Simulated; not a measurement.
Single-point calculation, with input and output: Zn₃O₂

Zn₃O₂ (R-3m, 5 atoms in the cell), computed with DFT PBE, scalar-relativistic, plane waves, PAW, spin-polarised.

The structure was made by swapping elements on the sites of another compound; it need not be a known phase. It belongs to a series of runs on one base structure; here: anti-tetradymite type (R-3m, No. 166).

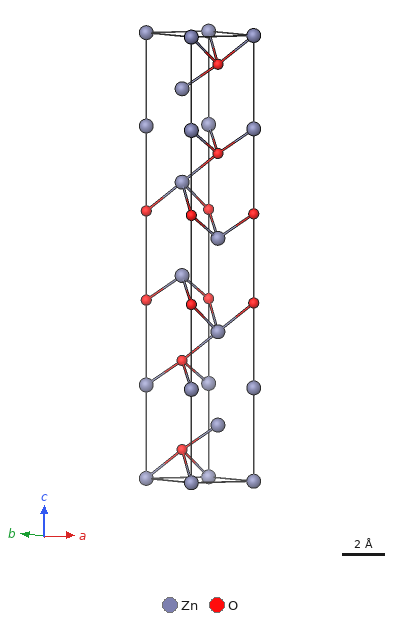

Fig. 1: The structure as given in the input (ball-and-stick view of the cell 3 times as large as that of the calculation, set on its symmetry axes, seen at an oblique angle). Near neighbours in the crystal (not all of them lie inside the picture): Zn has 6 O at 2.27 Å; Zn has 3 O at 2.15 Å; O has 6 Zn at 2.15 to 2.27 Å.

Input file:
```yaml
crystal:
  lattice:
    - [1.5354499553, 0.886492445, 7.1175894086]
    - [-1.5354499553, 0.886492445, 7.1175894086]
    - [0.0, -1.77298489, 7.1175894086]
  atoms:
    - { symbol: Zn, position: [0.0, 0.0, 0.0] }
    - { symbol: Zn, position: [0.2095, 0.2095, 0.2095] }
    - { symbol: Zn, position: [0.7905, 0.7905, 0.7905] }
    - { symbol: O, position: [0.4, 0.4, 0.4], spin: 1.0 }
    - { symbol: O, position: [0.6, 0.6, 0.6], spin: 1.0 }
basis:
  ecutwfc: 420
kpoints:
  mp_grid: { grid: [6, 6, 6] }
hamiltonian:
  xc: pbe
scf:
  occupations: { method: gaussian, width: 0.1 }
  lower_state_search: "off"
output:
  forces: true
  stress: true
  eigenvalues: true
  populations: true
magnetization:
  spin_polarized: true
```

Machine: 1 thread of Intel Xeon @ 2.50GHz (Skylake/Cascade Lake), 192 GiB of memory available, shared host.

Launched with:
```bash
dft run input.yaml --threads 1 --pin off --max-ram 2560MiB --backend cpu --events-out ev --progress --plain --runs-dir out
```

What the program printed:
```
basis.fft_grid_basis auto: the FFT boxes are laid along the combinations [[1, 0, -1], [0, 1, -1], [0, 0, 1]] of the cell's own vectors, 3.071, 3.071 and 7.335 Å long. The dense box has 24×24×50 points. Along the cell's own vectors, as sized, it would have 50×50×50, 4.34 times as many. Of the 12 symmetry operations that the crystal satisfies within crystal.symmetry.tolerance (time reversal apart; of a slab, those that keep its plane) the dense box along the cell's own vectors carries 12, and the one as laid loses 8 of those. basis.fft_grid_basis: typed keeps the cell's own vectors: state it where this run's energies or levels are differenced outside the engine with another run's, or held beside a run that keeps those vectors.
Engine: dft, x86_64-unknown-linux-gnu
Pseudopotentials: kind: paw
Pseudopotential: Zn, paw, valence charge 12, recommended cutoff 420 eV (normal), Zn.paw
Pseudopotential: O, paw, valence charge 6, recommended cutoff 420 eV (normal), O.paw
Functional definition: PBE
  parameter kappa = 0.804
  parameter beta = 0.06672455060314922
  exchange = pbe_x(kappa = kappa, mu = beta*pi^2/3)
  correlation = pbe_c(beta = beta)
Crystal: 5 atoms, lattice volume = 58.129 Å³
Basis set: ecut = 420 eV, 1109 PW (Γ), FFT grids on a1−a3, a2−a3, a3, exchange–correlation on 48×48×100 points (8 copies of the dense FFT grid, shifted against one another)
Bands: 30, of which v1, the nominal top of the filled ones, is band 24 counted from 1 (23 counted from 0)
Symmetry: 12 space group operations
Space group: R-3m (ITA 166), of the structure as read, at distance tolerance 3.9e-5 Å
Magnetic group: BNS 166.97 (UNI 1327), of the structure as read, at distance tolerance 3.9e-5 Å
k-points: 32 of 216
Non-local potential: Zn, projectors of the file, l = 0: 2, l = 1: 2, l = 2: 3, l = 3: 1
Non-local potential: O, projectors of the file, l = 0: 2, l = 1: 2, l = 2: 1
PAW form: soft (Blöchl's): semilocal exchange-correlation on the pseudo side does not see the compensation charge
PAW one-centre angular grid: Zn, 590 points (default); XC on 64 Gauss nodes
PAW one-centre angular grid: O, 110 points (default); XC on 64 Gauss nodes
Initial density: superposition of atomic densities (chi_scale 0.1, normalization cell, long waves 25 % of neutral atoms (reshape's long-wave potential 1.25 eV rms, cloud 1.88 Å wide))
Starting moments: Σ|m| = 2 μB on 2 of 5 sites
Initial wavefunctions: pseudopotential atomic-orbital guess
Functional: x = pbe(κ = 0.804, μ = 0.2195149727645171), c = pbe(β = 0.06672455060314922)
SCF iter   1: F=—  HF=-11093.460392 eV  |F-HF|=—  |Δ(HF+E_count)|=         —  Δρ=9.04e-2 (↑9.04e-2 ↓4.40e-2)  dr2=1.34e1  dr2_m=9.39e-1  M=0.200 μB ∫|m|=0.694 μB  β_m=0.30  ethr=3.10e-3  ⟨swp⟩=5.6  Hψ=7738  notcnv=0
preconditioner: auto → Kerker (q_TF=auto, 2.643 Å⁻¹)  [metal: Δε(μ)=0.011 eV  Ē_g=13.283 eV  σ=0.100 eV  W_gap=0.06  n_scr=22 (ndim 8)  ℏωp=33.7 eV  f_vac=0.000  D(μ)=1.44/eV (n_scr^D=4)]
spin=Collinear: Kerker preconditioning applied to the charge; magnetization (m = ρ↑ − ρ↓) channel mixes plain (no charge-response kernel on spin).
SCF iter   2: F=—  HF=-11092.332934 eV  |F-HF|=—  |Δ(HF+E_count)|=    1.13e0  Δρ=5.21e-2 (↑5.21e-2 ↓3.60e-2)  dr2=5.38e0  dr2_m=6.77e-1  M=0.054 μB ∫|m|=0.466 μB  β_m=0.30  ethr=3.10e-3  ⟨swp⟩=2.8  Hψ=4124  notcnv=0  defer=102
SCF iter   3: F=—  HF=-11091.871515 eV  |F-HF|=—  |Δ(HF+E_count)|=   4.61e-1  Δρ=3.26e-2 (↑2.85e-2 ↓3.26e-2)  dr2=2.54e0  dr2_m=4.01e-1  M=0.038 μB ∫|m|=0.350 μB  β_m=0.30  ethr=3.10e-3  ⟨swp⟩=2.1  Hψ=2735  notcnv=0  defer=103
SCF iter   4: F=—  HF=-11091.387108 eV  |F-HF|=—  |Δ(HF+E_count)|=   4.84e-1  Δρ=2.82e-2 (↑2.09e-2 ↓2.82e-2)  dr2=2.99e-1  dr2_m=2.39e-1  M=0.022 μB ∫|m|=0.263 μB  β_m=0.30  ethr=3.10e-3  ⟨swp⟩=2.5  Hψ=3999  notcnv=0  defer=99
SCF iter   5: F=—  HF=-11091.399978 eV  |F-HF|=—  |Δ(HF+E_count)|=   1.29e-2  Δρ=1.82e-2 (↑1.82e-2 ↓1.68e-2)  dr2=1.48e-1  dr2_m=1.38e-1  M=0.013 μB ∫|m|=0.213 μB  β_m=0.30  ethr=6.23e-4  ⟨swp⟩=2.2  Hψ=2724  notcnv=0  defer=87
SCF iter   6: F=—  HF=-11091.389342 eV  |F-HF|=—  |Δ(HF+E_count)|=   1.06e-2  Δρ=1.52e-2 (↑1.52e-2 ↓1.02e-2)  dr2=4.48e-2  dr2_m=8.06e-2  M=0.007 μB ∫|m|=0.172 μB  β_m=0.30  ethr=3.09e-4  ⟨swp⟩=3.1  Hψ=3284  notcnv=0  defer=87
SCF iter   7: F=—  HF=-11091.398614 eV  |F-HF|=—  |Δ(HF+E_count)|=   9.27e-3  Δρ=9.80e-3 (↑9.80e-3 ↓9.40e-3)  dr2=3.41e-3  dr2_m=4.71e-2  M=0.006 μB ∫|m|=0.137 μB  β_m=0.30  ethr=9.33e-5  ⟨swp⟩=1.9  Hψ=2997  notcnv=0  defer=86
SCF iter   8: F=—  HF=-11091.412661 eV  |F-HF|=—  |Δ(HF+E_count)|=   1.40e-2  Δρ=7.43e-3 (↑7.13e-3 ↓7.43e-3)  dr2=1.49e-3  dr2_m=2.78e-2  M=0.004 μB ∫|m|=0.109 μB  β_m=0.30  ethr=7.11e-6  ⟨swp⟩=2.5  Hψ=3377  notcnv=0  defer=86
Mixer restart at iter 8: flushing history
spin-set hold released at iteration 8 (site moments contracting): the magnetisation degrees of freedom join the quasi-Newton model from the next iteration; the mixer history was flushed
SCF iter   9: F=—  HF=-11091.418125 eV  |F-HF|=—  |Δ(HF+E_count)|=   5.46e-3  Δρ=5.69e-3 (↑5.53e-3 ↓5.69e-3)  dr2=1.01e-3  dr2_m=1.65e-2  M=0.002 μB ∫|m|=0.088 μB  β_m=0.64  ethr=3.11e-6  ⟨swp⟩=2.5  Hψ=3087  notcnv=0  defer=86
SCF iter  10: F=—  HF=-11091.426328 eV  |F-HF|=—  |Δ(HF+E_count)|=   8.20e-3  Δρ=5.21e-4 (↑3.94e-4 ↓5.21e-4)  dr2=2.24e-4  dr2_m=5.21e-5  M=-0.002 μB ∫|m|=0.010 μB  β_m=0.59  ethr=2.10e-6  ⟨swp⟩=2.2  Hψ=3396  notcnv=0  defer=86
SCF iter  11: F=—  HF=-11091.426311 eV  |F-HF|=—  |Δ(HF+E_count)|=   1.68e-5  Δρ=2.03e-4 (↑1.84e-4 ↓2.03e-4)  dr2=7.10e-5  dr2_m=1.44e-5  M=-0.001 μB ∫|m|=0.006 μB  β_m=0.69  ethr=4.67e-7  ⟨swp⟩=2.0  Hψ=3225  notcnv=0  defer=86
SCF iter  12: F=—  HF=-11091.426353 eV  |F-HF|=—  |Δ(HF+E_count)|=   4.22e-5  Δρ=8.90e-5 (↑8.90e-5 ↓8.04e-5)  dr2=3.68e-5  dr2_m=1.98e-6  M=-0.001 μB ∫|m|=0.002 μB  β_m=0.84  ethr=1.48e-7  ⟨swp⟩=2.1  Hψ=2997  notcnv=0  defer=86
SCF iter  13: F=—  HF=-11091.426355 eV  |F-HF|=—  |Δ(HF+E_count)|=   2.47e-6  Δρ=5.55e-5 (↑5.55e-5 ↓4.79e-5)  dr2=1.08e-5  dr2_m=1.38e-8  M=-0.000 μB ∫|m|=0.000 μB  β_m=0.77  ethr=7.67e-8  ⟨swp⟩=2.5  Hψ=3224  notcnv=0  defer=86
SCF iter  14: F=—  HF=-11091.426353 eV  |F-HF|=—  |Δ(HF+E_count)|=   2.22e-6  Δρ=3.18e-5 (↑2.39e-5 ↓3.18e-5)  dr2=4.10e-6  dr2_m=9.93e-8  M=0.000 μB ∫|m|=0.000 μB  β_m=0.73  ethr=2.25e-8  ⟨swp⟩=2.0  Hψ=3197  notcnv=0  defer=86
SCF iter  15: F=—  HF=-11091.426353 eV  |F-HF|=—  |Δ(HF+E_count)|=   7.01e-7  Δρ=1.58e-5 (↑1.42e-5 ↓1.58e-5)  dr2=7.45e-7  dr2_m=2.66e-8  M=0.000 μB ∫|m|=0.000 μB  β_m=0.72  ethr=8.54e-9  ⟨swp⟩=2.0  Hψ=3126  notcnv=0  defer=86
SCF iter  16: F=—  HF=-11091.426352 eV  |F-HF|=—  |Δ(HF+E_count)|=   1.04e-7  Δρ=1.07e-5 (↑1.07e-5 ↓7.21e-6)  dr2=2.22e-7  dr2_m=4.76e-9  M=0.000 μB ∫|m|=0.000 μB  β_m=0.79  ethr=1.55e-9  ⟨swp⟩=2.0  Hψ=3192  notcnv=0  defer=86
iter 17 did not close the SCF: its close was put off for a magnetic moment that had not settled (scf_convergence_deferred on its scf_iter line)
SCF iter  17: F=-11091.426352 eV  HF=-11091.426352 eV  |F-HF|=3.22e-9  |Δ(HF+E_count)|=   5.80e-8  Δρ=1.50e-6 (↑1.45e-6 ↓1.50e-6)  dr2=8.36e-9  dr2_m=2.03e-10  M=0.000 μB ∫|m|=0.000 μB  β_m=0.89  ethr=2.08e-10  ⟨swp⟩=9.4  Hψ=8583  notcnv=0
SCF iter  18: F=-11091.426352 eV  HF=-11091.426352 eV  |F-HF|=3.69e-10  |Δ(HF+E_count)|=   1.38e-9  Δρ=6.14e-7 (↑4.93e-7 ↓6.14e-7)  dr2=1.06e-9  dr2_m=3.48e-11  M=0.000 μB ∫|m|=0.000 μB  ethr=1.74e-11  ⟨swp⟩=1.5  Hψ=5490  notcnv=0
WARN: the starting moments were not kept: the SCF closed with an absolute magnetisation of 7.0e-6 μB, where they sum to 2 μB in size (2 sites). That is at most 0.1 of that sum. Measured as dr2_m measures the in/out step, that magnetisation stands 6.0e-12 eV from none, at or under the dr2_threshold of 1.0e-7 eV: it is no larger than a step whose dr2_m would equal this threshold. The system may hold no moment; this SCF shows only that its start led to no more than that. To try another start: raise the starting moments (crystal.atoms[].spin, magnetization.per_species, magnetization.initial_magnetization, or on a non-collinear deck that types none of these the spinor_matrix: blocks that start its atoms; where the total moment is fixed, keep their sum and leave initial_magnetization as it is; typed ones take the place of any that the run laid by itself, positive ones on a crystal's lanthanoids without a Hubbard term where scf.initial_density.shell_occupations: [] is typed) or, if the notice of its spin-set hold's release reads "site moments contracting" or "site moments show no strong build", lengthen the hold (scf.mixing.spin_hold: { on: { confirm: 4 } }). Each may lead to a state that holds a moment. A second SCF, from the converged charge density, with the starting moments and any scf.initial_density.shell_occupations laid on it anew, would have followed, and was not run: the deck does not ask for one (magnetization.retry_lost_moments is false, the default). To let it run, set magnetization.retry_lost_moments: true and run the deck again, where that key's refused combinations let it; where memory then withholds it, that run's warning says so.
SCF 1 converged in 18 iterations: F = -11091.426352 eV  dr2 = 1.06e-9
  greatest PAW one-centre occupation: 0.991 electrons in one spin orbital (limit 2), on the Zn atom at site 0 (counted from 0), in its partial waves of l = 2
```

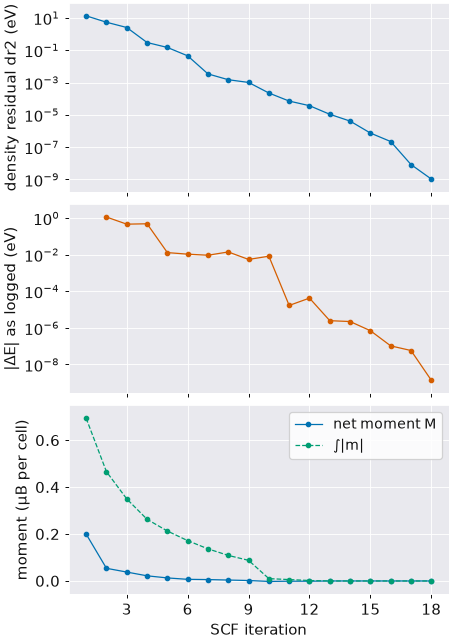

Fig. 2: Convergence of the self-consistent field: density residual dr2, size of the energy change and magnetic moment against the SCF iteration. The residual falls at every step. The net moment goes from 0.2 to 0.0 μB per cell, and ∫|m| falls to zero.

```
SCF converged after 18 iterations
Magnetization: 0.0000 μB (24.0000 up, 24.0000 down)
Absolute magnetization: 0.0000 μB (∫|ρ↑−ρ↓|, with the PAW one-centre terms)
Spin contamination: 0.0000 ħ² per cell (⟨S²⟩ above its minimum at these occupations)
Per-site moments (μB) at R_I (Å): [(1.4596820848621321e-8, 0.9379163886491043), (2.707631573666199e-7, 0.8879298286367449), (2.707631572950223e-7, 0.8879298286367449), (6.601754077403435e-7, 0.8879298286367449), (6.601754076443606e-7, 0.8879298286367449)]
Free energy (F): -11091.426352 eV
Harris-Foulkes:  -11091.426352 eV  (|F-HF|=3.69e-10)
Internal energy: -11091.422201 eV  (E = F + TS)
E sigma→0 (E₀):  -11091.424277 eV
Entropy (-TS):   -0.004151 eV (-0.830 meV/atom)
Fermi energy:    10.894470 eV
--- Per-component energies (eV) ---
  E_band       = 163.517002
  E_kinetic    = 739.829424
  E_local      = -5115.948076  (includes V_loc(G=0)·N_el)
  E_nonlocal   = 1945.846058
  E_hartree    = 2104.128872
  E_xc         = -556.861270
  E_vxc        = -341.449409  (∫ρ·V_xc dr)
  E_paw        = -5805.841791  (= ΣΔE_a)
  E_vpaw       = -1273.022292  (= ΣTr[D̂ρ^β])
  E_aug_tail   = 0.003707  (compensation charges beyond the density's cutoff)
  E_ewald      = -4402.579125
  E_smearing   = -0.004151  (= −TS)
  E_closure    = 0.000000  (closes the sum)
  Σ components = -11091.426352   (vs F -11091.426352, Δ=0.00e0)
--- Forces (eV/Å), atoms counted from 1 ---
  atom   1  Zn    -0.00000000    -0.00000000     0.00000000
  atom   2  Zn    -0.00000000    -0.00000000     0.61476783
  atom   3  Zn     0.00000000     0.00000000    -0.61476783
  atom   4  O      0.00000000     0.00000000    -1.47805184
  atom   5  O     -0.00000000    -0.00000000     1.47805184
  max |Σ_I F_I| component: 4.44e-16 eV/Å
--- Stress (GPa, compression-positive) ---
       -2.455057      -0.000000       0.000000
       -0.000000      -2.455057       0.000000
        0.000000       0.000000      -1.773588
  P = ⅓ Tr σ = -2.2279 GPa (-22.279 kbar)
--- Band table (eV; the first three rows and the last of 64) ---
  k-point 0 ↑: bands = ["-8.9065", "-8.5035", "1.5546", "2.8511", "3.0051", "3.0051", "3.3734", "3.3734", "3.5220", "3.5220", "3.5329", "3.7035", "3.7035", "3.9024", "3.9248", "3.9248", "3.9421", "3.9421", "5.7605", "6.1594", "8.0462", "8.0462", "8.2928", "8.2928", "11.7398", "12.1340", "18.1530", "18.5997", "21.9283", "21.9283"]
  k-point 1 ↑: bands = ["-8.7099", "-8.3721", "2.0284", "2.8863", "3.0650", "3.0989", "3.1071", "3.3463", "3.3818", "3.3852", "3.5242", "3.6717", "3.6860", "3.7844", "3.8922", "3.9412", "4.0334", "4.2196", "5.7527", "6.4363", "7.2836", "7.6848", "7.7682", "8.2493", "12.3717", "13.4176", "17.8874", "18.3176", "19.0561", "20.1301"]
  k-point 2 ↑: bands = ["-8.2767", "-8.0996", "2.4430", "2.7176", "2.9928", "3.0912", "3.1517", "3.2994", "3.3641", "3.4160", "3.7337", "3.8100", "3.8179", "3.8446", "3.9719", "4.0274", "4.0319", "4.3015", "5.1347", "5.6109", "7.1958", "7.4023", "7.9698", "8.5453", "12.2043", "14.3555", "15.3736", "16.8427", "18.0806", "19.1127"]
  k-point 31 ↓: bands = ["-8.8636", "-8.5536", "2.1667", "2.3345", "3.1323", "3.1323", "3.1899", "3.1899", "3.3726", "3.4805", "3.4805", "3.7842", "3.7842", "3.8873", "3.8873", "3.8929", "4.0045", "4.0045", "4.8150", "7.9692", "7.9692", "8.1029", "8.3627", "8.3627", "9.6103", "14.0970", "15.7628", "21.2519", "21.2519", "22.4389"]
--- Löwdin populations: 5 sites ---
  site symbol       q [e]    m [muB]
     0     Zn     10.6732     0.0000
     1     Zn     11.0690     0.0000
     2     Zn     11.0690     0.0000
     3      O      7.2425     0.0000
     4      O      7.2425     0.0000
  spilling = 0.014661 (of n_electrons = 48.000000)
```

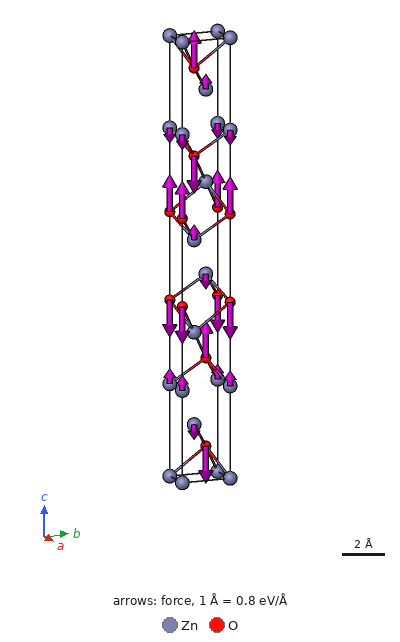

Fig. 3: Forces on the atoms as pink arrows (ball-and-stick view of the cell 3 times as large as that of the calculation, set on its symmetry axes, seen slightly off an axis). The largest act on O4, O5 (1.48 eV/Å); Zn2, Zn3 (0.61 eV/Å). Atoms are counted from 1 in the order of the input and aren't labelled in the picture. The geometry is not a stationary point of this energy.

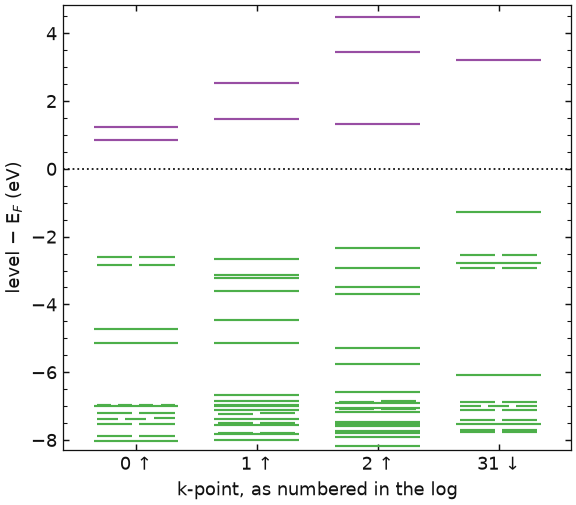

Fig. 4: Kohn–Sham levels near the Fermi level (dotted) at the few k-points that the log prints; levels within 0.02 eV of each other stand side by side. The system is metallic on the full mesh.

Key numbers:

```csv
quantity,value
outcome,converged
space group (tolerance 0.01 Å),R-3m (166)
electrons treated,48
free energy,−11091.4264 eV
Fermi energy,10.894 eV
gap on the k-point mesh,none (metallic)
net moment of the cell,0.00 μB
integrated absolute moment,0.00 μB
pressure,−2.23 GPa
largest force (length of the vector),1.478 eV/Å
wall time,17 s
peak memory,0.45 GiB
```

Remarks:

Warnings of the run: some starting moments were not kept.
